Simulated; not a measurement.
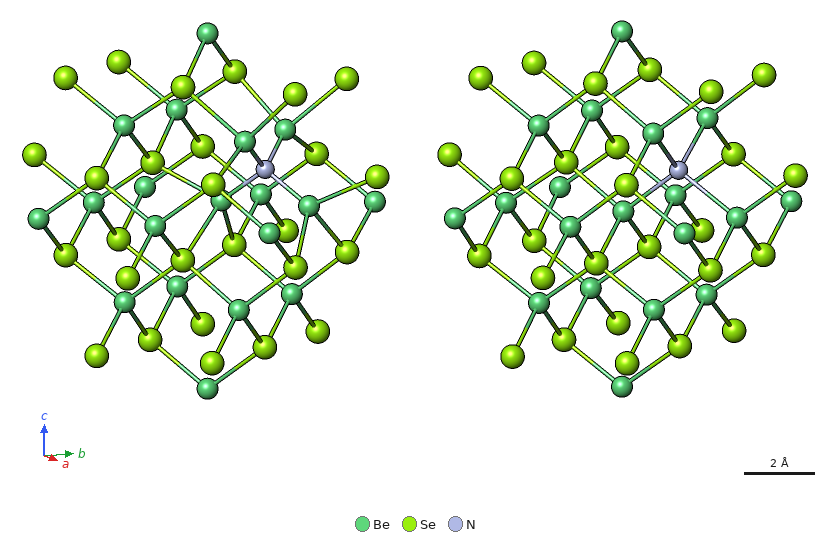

Two geometries of a defect cell of composition Be32Se31N (cell charge +1), drawn at one scale. One is the start of a relaxation, the other its converged end. A ball-and-stick model of the atoms within 5.8 Å of the atom that moves most (axes of the cell of the calculation (origin shifted)), seen slightly off an axis.

Level of theory: DFT, PBEsol, PAW, plane waves. Set-up: plane-wave cutoff 420 eV; k-point mesh 1 × 1 × 1; mesh shifted by (0.25, 0.25, 0.25); collinear spin; atoms relaxed in a fixed cell; force threshold 0.03 eV/Å; at most 80 steps.

### Which of the two is the end point?

The left one is the relaxed one. The atoms of the start lie slightly off their symmetric places, so part of the fall in energy undoes that. The energy falls by 3.427 eV per cell of the calculation in 5 geometry steps. The largest force component goes from 1.4 to 0.012 eV/Å. The largest moves, 0.54 Å, are those of Be atoms. By element the largest moves are Be 0.54 Å, Se 0.13 Å, N 0.05 Å. The cell stays as it was. Some distances before and after: Be–N 2.243 → 1.689 Å, Be–N 2.176 → 1.688 Å, Be–Se 2.199 → 2.371 Å, Be–Se 2.218 → 2.367 Å. Among the angles between lasting bonds that change: Se–Be–Se 111.0° → 96.7°, Se–Be–Se 110.1° → 96.1°, Se–Be–Se 109.8° → 96.6°. The run took 5.4 s on 1 × NVIDIA GB200 with 8 threads of Arm Neoverse-V2, peak memory 2 GiB.

Limits of the set-up: the cell is charged, on a uniform background, and energies carry no finite-size correction.
